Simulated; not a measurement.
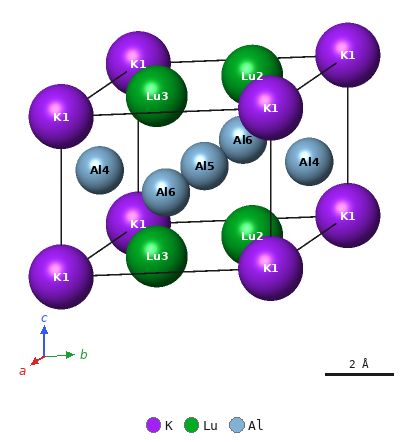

*The structure (spheres-only view of the cell of the calculation, seen slightly off an axis; atoms are numbered from 1 in the order of the input). An atom can appear more than once, as a periodic image.*

## Band-structure calculation, with input and output: KLu₂Al₃

KLu₂Al₃ (6 atoms in the cell), computed with DFT PBE, scalar-relativistic, plane waves, PAW, no spin polarisation.

The structure was made by a generator, so it may or may not be a known phase. Figures and captions count atoms from 1; the log counts them from 0 in places.

### Input file
```yaml
crystal:
  lattice:
    - [6.241895119, 0.0, 0.0]
    - [-3.1209475595, 5.4056397408, 0.0]
    - [0.0, 0.0, 4.9019734873]
  atoms:
    - { symbol: K, position: [0.0, 0.0, 0.0] }
    - { symbol: Lu, position: [0.3333333333, 0.6666666667, 0.0] }
    - { symbol: Lu, position: [0.6666666667, 0.3333333333, 0.0] }
    - { symbol: Al, position: [0.5, 0.0, 0.5] }
    - { symbol: Al, position: [0.5, 0.5, 0.5] }
    - { symbol: Al, position: [0.0, 0.5, 0.5] }
basis:
  ecutwfc: 420
kpoints:
  mp_grid: { grid: [6, 6, 8] }
  band_path:
    path:
      - [[0.0, 0.0, 0.0], [0.5, 0.0, 0.0], [0.33333333, 0.33333333, 0.0], [0.0, 0.0, 0.0], [0.0, 0.0, 0.5], [0.5, 0.0, 0.5], [0.33333333, 0.33333333, 0.5], [0.0, 0.0, 0.5]]
      - [[0.5, 0.0, 0.5], [0.5, 0.0, 0.0]]
      - [[0.33333333, 0.33333333, 0.5], [0.33333333, 0.33333333, 0.0]]
    npoints: 14
hamiltonian:
  xc: pbe
scf:
  occupations: { method: gaussian, width: 0.1 }
  n_extra_bands: 15
output:
  forces: true
  stress: true
  eigenvalues: true
  populations: true
  dos: { projected: true, de: 0.02, nscf_kmesh: { grid: [8, 8, 10] } }
  bader: true
  write_density: true
  write_potential: true
  elf: true
  volumetric_format: npy
```

Run as:
```bash
dft run input.yaml --threads 1 --pin off --max-ram 2560MiB --backend cpu --events-out ev --progress --plain --runs-dir out
```

### The program's output
```
Lu: projections on atomic orbitals take those of the free atom [Kr 4d10] 4f14 5s2 5p6 5d1 6s2, of charge +0.00 (hamiltonian.pseudopotentials.projection_atoms); the dataset's partial waves leave at most 5.1e-5 of an orbital's norm unspanned inside its sphere
scf.n_extra_bands = 15 over 34 filled bands (N_el = 68.0): the run solves 49 bands
Engine: dft, aarch64-unknown-linux-gnu
Pseudopotentials: kind: paw
Pseudopotential: K, paw, valence charge 9, recommended cutoff 420 eV (normal), K.paw
Pseudopotential: Lu, paw, valence charge 25, recommended cutoff 420 eV (normal), Lu.paw
Pseudopotential: Al, paw, valence charge 3, recommended cutoff 420 eV (normal), Al.paw
Functional definition: PBE
  parameter kappa = 0.804
  parameter beta = 0.06672455060314922
  exchange = pbe_x(kappa = kappa, mu = beta*pi^2/3)
  correlation = pbe_c(beta = beta)
Crystal: 6 atoms, lattice volume = 165.400 Å³
Basis set: ecut = 420 eV, 3257 PW (Γ), exchange–correlation on 90×90×72 points (8 copies of the dense FFT grid, shifted against one another)
Bands: 49, of which v1, the nominal top of the filled ones, is band 34 counted from 1 (33 counted from 0)
Symmetry: 24 space group operations
Space group: P6/mmm (ITA 191), of the structure as read, at distance tolerance 5.5e-5 Å
k-points: 35 of 288
Non-local potential: K, projectors of the file, l = 0: 3, l = 1: 2, l = 2: 2
Non-local potential: Lu, projectors of the file, l = 0: 3, l = 1: 2, l = 2: 2, l = 3: 3
Non-local potential: Al, projectors of the file, l = 0: 2, l = 1: 2, l = 2: 1
PAW form: soft (Blöchl's): semilocal exchange-correlation on the pseudo side does not see the compensation charge
PAW one-centre angular grid: K, 110 points (default); XC on 64 Gauss nodes
PAW one-centre angular grid: Lu, 590 points (default); XC on 64 Gauss nodes
PAW one-centre angular grid: Al, 110 points (default); XC on 64 Gauss nodes
Initial density: superposition of atomic densities (neutral atoms: chi_scale 0, normalization atom), corrected by the library's trained network
Initial wavefunctions: pseudopotential atomic-orbital guess
Functional: x = pbe(κ = 0.804, μ = 0.2195149727645171), c = pbe(β = 0.06672455060314922)
SCF iter   1: F=—  HF=-32614.733511 eV  |F-HF|=—  |Δ(HF+E_count)|=         —  Δρ=2.17e-3  dr2=1.01e-2  ethr=1.77e-3  ⟨swp⟩=8.5  Hψ=8547  notcnv=0  defer=51
preconditioner: auto → LDOS  [metal: Δε(μ)=0.006 eV  Ē_g=8.662 eV  σ=0.100 eV  W_gap=0.03  n_scr=32 (ndim 8)  ℏωp=20.4 eV  f_vac=0.022  D(μ)=7.84/eV (n_scr^D=70)  β→1.0]
SCF iter   2: F=—  HF=-32614.735587 eV  |F-HF|=—  |Δ(HF+E_count)|=   2.08e-3  Δρ=1.97e-3  dr2=4.23e-3  ethr=1.49e-5  ⟨swp⟩=3.1  Hψ=4374  notcnv=0  defer=100
SCF iter   3: F=—  HF=-32614.729887 eV  |F-HF|=—  |Δ(HF+E_count)|=   5.70e-3  Δρ=1.46e-3  dr2=3.02e-3  ethr=6.22e-6  ⟨swp⟩=3.0  Hψ=3222  notcnv=0  defer=100
SCF iter   4: F=—  HF=-32614.728047 eV  |F-HF|=—  |Δ(HF+E_count)|=   1.84e-3  Δρ=3.74e-4  dr2=3.15e-4  ethr=4.44e-6  ⟨swp⟩=2.3  Hψ=3294  notcnv=0  defer=84
SCF iter   5: F=—  HF=-32614.727968 eV  |F-HF|=—  |Δ(HF+E_count)|=   7.97e-5  Δρ=1.49e-4  dr2=5.53e-5  ethr=4.63e-7  ⟨swp⟩=2.0  Hψ=2417  notcnv=0  defer=84
SCF iter   6: F=—  HF=-32614.727970 eV  |F-HF|=—  |Δ(HF+E_count)|=   2.73e-6  Δρ=4.96e-5  dr2=8.03e-6  ethr=8.13e-8  ⟨swp⟩=2.1  Hψ=2672  notcnv=0  defer=84
SCF iter   7: F=—  HF=-32614.727969 eV  |F-HF|=—  |Δ(HF+E_count)|=   1.34e-6  Δρ=1.53e-5  dr2=5.15e-7  ethr=1.18e-8  ⟨swp⟩=2.0  Hψ=2524  notcnv=0  defer=84
SCF iter   8: F=-32614.727969 eV  HF=-32614.727969 eV  |F-HF|=3.76e-8  |Δ(HF+E_count)|=   4.61e-8  Δρ=6.42e-6  dr2=7.84e-8  ethr=1.47e-10  ⟨swp⟩=21.2  Hψ=19211  notcnv=0
SCF 1 converged in 8 iterations: F = -32614.727969 eV  dr2 = 7.84e-8
  Residual-converged pass: ⟨swp⟩=1.1  Hψ=1857  notcnv=0  max |occ|·‖R‖ = 7.0e-9 eV (tolerance 1.0e-8 eV)  dr2=7.84e-8  dr2_onsite=1.19e-8  max |Δocc| = 4.2e-11
  greatest PAW one-centre occupation: 0.998 electrons in one spin orbital (limit 2), on the Lu atom at site 2 (counted from 0), in its partial waves of l = 0
NSCF: frozen V_eff on 129 k-points
NSCF: frozen V_eff on 60 k-points
SCF converged after 8 iterations
Free energy (F): -32614.727969 eV
Harris-Foulkes:  -32614.727969 eV  (|F-HF|=3.76e-8)
Internal energy: -32614.688356 eV  (E = F + TS)
E sigma→0 (E₀):  -32614.708163 eV
Entropy (-TS):   -0.039613 eV (-6.602 meV/atom)
Fermi energy:    7.429586 eV
--- Per-component energies (eV) ---
  E_band       = -353.390037
  E_kinetic    = 1152.585195
  E_local      = -17831.070325  (includes V_loc(G=0)·N_el)
  E_nonlocal   = 1197.499741
  E_hartree    = 7612.607750
  E_xc         = -686.387043
  E_vxc        = -762.488891  (∫ρ·V_xc dr)
  E_paw        = -16932.340820  (= ΣΔE_a)
  E_vpaw       = 664.871308  (= ΣTr[D̂ρ^β])
  E_aug_tail   = 0.000057  (compensation charges beyond the density's cutoff)
  E_ewald      = -7127.582911
  E_smearing   = -0.039613  (= −TS)
  E_closure    = 0.000000  (closes the sum)
  Σ components = -32614.727969   (vs F -32614.727969, Δ=0.00e0)
--- Forces (eV/Å), atoms counted from 1 ---
  atom   1  K      0.00000000    -0.00000000     0.00000000
  atom   2  Lu    -0.00000000    -0.00000000     0.00000000
  atom   3  Lu    -0.00000000     0.00000000     0.00000000
  atom   4  Al     0.00000000    -0.00000000     0.00000000
  atom   5  Al    -0.00000000    -0.00000000     0.00000000
  atom   6  Al     0.00000000    -0.00000000     0.00000000
  max |Σ_I F_I| component: 3.47e-18 eV/Å
--- Stress (GPa, compression-positive) ---
        0.015441       0.000000       0.000000
       -0.000000       0.015441       0.000000
        0.000000       0.000000      -0.039197
  P = ⅓ Tr σ = -0.0028 GPa (-0.028 kbar)
--- Band table (eV; the first three rows and the last of 35) ---
  k-point 0: bands = ["-48.5252", "-48.5171", "-23.0726", "-19.2853", "-19.2853", "-19.1977", "-19.1685", "-19.1683", "-19.1683", "-6.6515", "-6.6515", "-6.5279", "0.2710", "2.6723", "2.6731", "2.6916", "2.6916", "2.7093", "2.7093", "2.7110", "2.7128", "2.7158", "2.7198", "2.7198", "2.7200", "2.7200", "2.7348", "4.2164", "4.8142", "4.8142", "6.5102", "6.6098", "6.6098", "7.3197", "7.4895", "7.4895", "9.5331", "9.7335", "9.7335", "10.1244", "10.1244", "10.9387", "10.9387", "12.5120", "12.5120", "12.8100", "12.8381", "13.9055", "13.9055"]
  k-point 1: bands = ["-48.5252", "-48.5171", "-23.0725", "-19.2852", "-19.2852", "-19.1991", "-19.1695", "-19.1683", "-19.1683", "-6.6509", "-6.6509", "-6.5321", "0.3846", "2.6720", "2.6731", "2.6932", "2.6932", "2.7093", "2.7093", "2.7110", "2.7128", "2.7150", "2.7186", "2.7186", "2.7216", "2.7216", "2.7314", "4.3548", "4.7749", "4.7749", "5.8231", "6.6059", "6.6059", "7.4599", "7.4599", "7.7854", "9.4691", "9.4691", "9.8087", "10.3048", "10.3048", "11.3135", "11.3135", "11.9028", "12.5505", "12.5505", "12.8259", "13.6775", "13.6775"]
  k-point 2: bands = ["-48.5252", "-48.5171", "-23.0723", "-19.2848", "-19.2848", "-19.2026", "-19.1718", "-19.1681", "-19.1681", "-6.6496", "-6.6496", "-6.5422", "0.7056", "2.6708", "2.6732", "2.6969", "2.6969", "2.7098", "2.7098", "2.7112", "2.7128", "2.7133", "2.7175", "2.7175", "2.7238", "2.7238", "2.7246", "4.6823", "4.6823", "4.7431", "4.8004", "6.5943", "6.5943", "7.4058", "7.4058", "8.3477", "9.0979", "9.0979", "10.3714", "10.4105", "10.7395", "10.7395", "11.8512", "11.8512", "12.6589", "12.6589", "12.8484", "13.5487", "13.5487"]
  k-point 34: bands = ["-48.5211", "-48.5211", "-23.0725", "-19.2957", "-19.2266", "-19.2266", "-19.1912", "-19.1912", "-19.1547", "-6.6510", "-6.6510", "-6.5555", "2.3617", "2.3617", "2.6897", "2.6897", "2.6914", "2.6914", "2.6950", "2.7075", "2.7075", "2.7110", "2.7211", "2.7211", "2.7286", "2.7286", "2.7520", "2.7520", "3.7948", "4.9208", "4.9208", "7.1942", "7.2065", "7.2065", "7.7843", "8.8168", "9.3882", "9.3882", "9.4726", "9.9610", "9.9610", "11.4047", "11.4047", "12.3559", "12.6270", "13.1145", "13.1145", "13.3209", "13.3209"]
--- Löwdin populations: 6 sites ---
  site symbol       q [e]
     0      K      8.3055
     1     Lu     24.7053
     2     Lu     24.7053
     3     Al      3.3555
     4     Al      3.3555
     5     Al      3.3555
  spilling = 0.003196 (of n_electrons = 68.000000)
--- Bader charges: 6 sites ---
  site symbol  charge [e]  shift [e]
     0      K      0.6528     0.0000
     1     Lu      1.0548     0.0000
     2     Lu      1.0548     0.0000
     3     Al     -0.9208     0.0000
     4     Al     -0.9208     0.0000
     5     Al     -0.9208     0.0000
  estimated error of the sums over rays = 4.5e-4 e
```

### File populations.tsv
```
# site	symbol	l	j	q
# orbitals = lowdin
# n_electrons = 68.000000
# spilling = 0.003196
# projection_atom_Lu: [Kr 4d10] 4f14 5s2 5p6 5d1 6s2
0	K	0_3S	-	1.979383
0	K	0_4S	-	0.368080
0	K	1_3P	-	5.958055
1	Lu	0_5S	-	1.973339
1	Lu	0_6S	-	0.614593
1	Lu	1_5P	-	5.980776
1	Lu	2_5D	-	2.145692
1	Lu	3_4F	-	13.990924
2	Lu	0_5S	-	1.973339
2	Lu	0_6S	-	0.614593
2	Lu	1_5P	-	5.980776
2	Lu	2_5D	-	2.145692
2	Lu	3_4F	-	13.990924
3	Al	0_3S	-	1.087108
3	Al	1_3P	-	2.268400
4	Al	0_3S	-	1.087108
4	Al	1_3P	-	2.268400
5	Al	0_3S	-	1.087108
5	Al	1_3P	-	2.268400
```

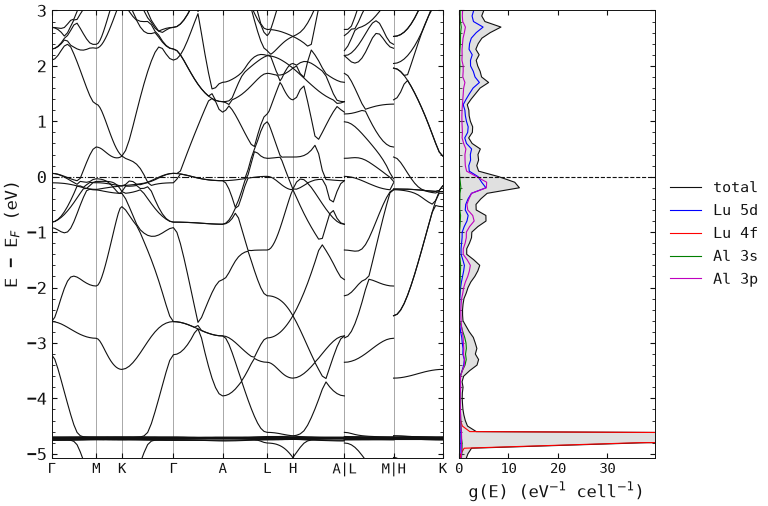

*Band structure along Γ–M–K–Γ–A–L–H–A|L–M|H–K and density of states (projected on Löwdin-orthogonalised atomic shells), with energies from the Fermi level.*

Bands cross the Fermi level: a metal at this level of theory.

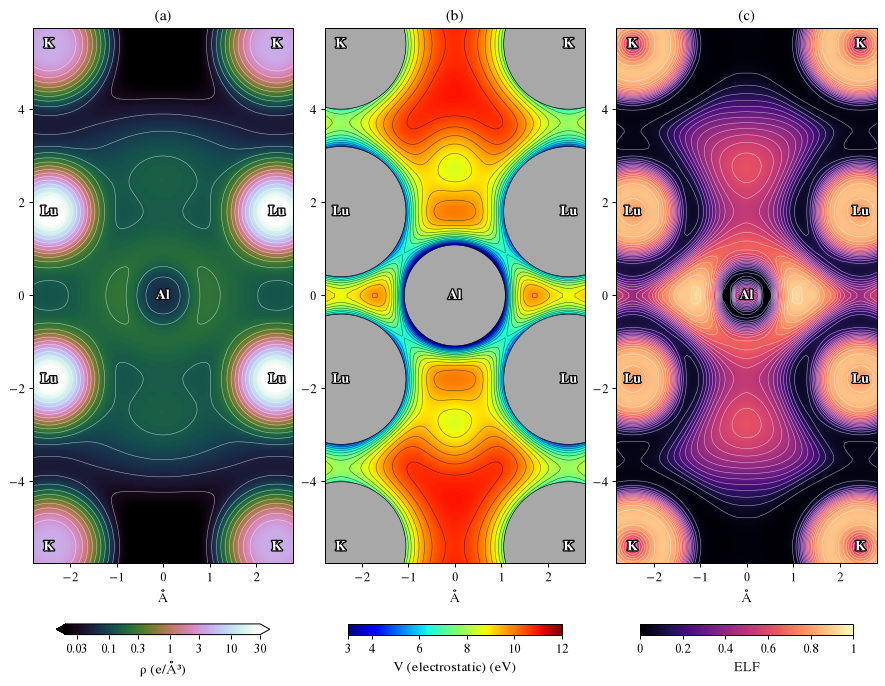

*(a) valence charge density (pseudo); (b) electrostatic potential (local pseudopotential plus Hartree) felt by an electron; (c) electron localisation function on the (110) plane of the conventional cell. Grey discs, where drawn, cover atomic cores.*

Atoms in the plane: K, Lu and Al. Lu–Al (3.04 Å): the density is about 0.18 e/Å³ at the midpoint; the ELF is about 0.35 at the midpoint (no localised pair between them). K–Lu (3.60 Å): ρ is about 0.05 e/Å³ halfway; the ELF is about 0.05 at the midpoint; no shared electron pair. Away from the nuclei the density in this plane falls to 0.01 e/Å³ at its lowest. The strong features right at K and Lu lie inside the PAW spheres (semicore, d or f shells) and say nothing about bonding. Outside the cores the potential energy rises away from the atoms and is highest about 2.3 Å from the nearest atoms; outside the discs it spans about 8 eV, and its zero is arbitrary. Core electrons are frozen (PAW), so the fields are smoothed inside the atomic spheres.

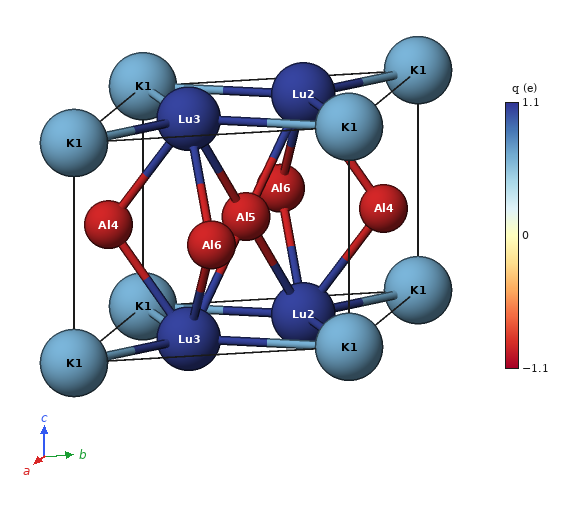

*Bader charges, as the colour of each atom (ball-and-stick view of the cell of the calculation, seen slightly off an axis; atoms are numbered from 1 in the order of the input).*

By element: K +0.65, Lu +1.05 and Al −0.92 e.

### Summary

| quantity | value |
| --- | --- |
| outcome | converged |
| space group (tolerance 0.01 Å) | P6/mmm (191) |
| electrons treated | 68 |
| free energy | −32614.7280 eV |
| Fermi energy | 7.430 eV |
| gap on the k-point mesh | none (metallic) |
| pressure | 0.00 GPa |
| largest force (length of the vector) | under 0.001 eV/Å |
| hardware | 1 thread of Arm Neoverse N1, 54 GiB of memory available, shared host |
| wall time | 2.5 min |
| peak memory | 0.79 GiB |
